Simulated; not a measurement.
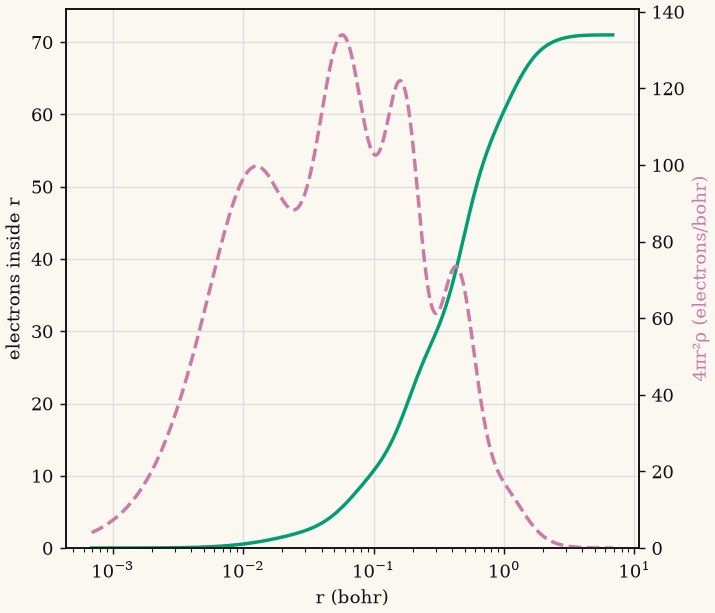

The tantalum ion Ta²⁺; electrons: [Xe] 4f14 5d3 (both spins equally filled). The calculation used the in-house radial solver at this level: scalar-relativistic Kohn-Sham, PBE, spin-polarised, spherical densities, finite nucleus.

```
Z 73
configuration [Xe] 4f14 5d1.5 5d1.5
relativity scalar-relativistic
functional pbe,pbe
spin polarised
nucleus finite rms 5.3507 fm
c 137.035999084
```

The run was one of a batch (task.json lists them), launched with:
```bash
python run_ks.py task.json out
```

The plot shows the number of electrons inside radius r (solid) and the radial density 4πr²ρ (dashed).

Question: What does the plot show?

Answer: The count levels off at 71 electrons. Half of them lie within 0.388 bohr, 90 % within 1.23 bohr and 99 % within 2.57 bohr. The radial density has minima at 0.0243, 0.104 and 0.302 bohr, where the count stands at 1.9, 11.1 and 29.8; these part the shells that the density resolves.

Time and hardware: the run behind this took 0.34 s (wall time) on one thread of Intel Xeon Platinum 8488C. The host was shared with other jobs, which can slow a run.
